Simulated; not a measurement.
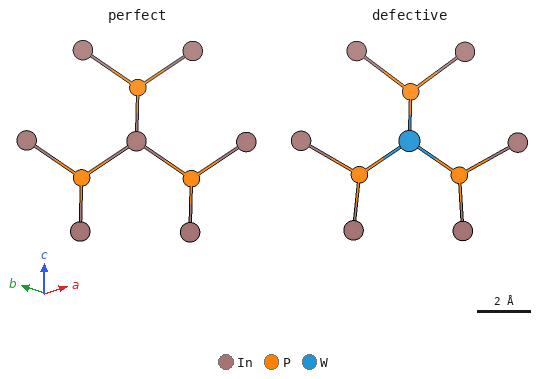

Left: perfect InP. Right: the same region with one point defect, after relaxing the atoms in a supercell of 128 sites. Style: ball-and-stick. Shown: the atoms within 4.6 Å of one point, in a slice 3.4 Å thick across the line of sight, from a free direction.

Computed with DFT, PBEsol, PAW, plane waves. Set-up: plane-wave cutoff 420 eV; k-point mesh 1 × 1 × 1; mesh shifted by (0.25, 0.25, 0.25); no spin polarisation. Fermi-Dirac smearing of 0.01 eV. A uniform background neutralises the charged cell. The axes drawn are those of the host's conventional cell.

### Which defect is it?

An indium atom is replaced by tungsten.

The charge state of the cell is −1.

### How does the lattice respond?

In the host the In atom has 4 P at 2.55 Å; the W atom ends with 4 P at 2.32 to 2.34 Å. Of the host's atoms, a phosphorus atom moves furthest from its site, by 0.23 Å.

Limits of the set-up: the cell is charged, on a uniform background, and energies carry no finite-size correction.

Run time: the run behind this (128 atoms in its input, 3 SCF iterations) took 11 s of wall time on one NVIDIA GB200 GPU, with 8 threads of Arm Neoverse V2. The machine was shared with other jobs. The program was a development build.
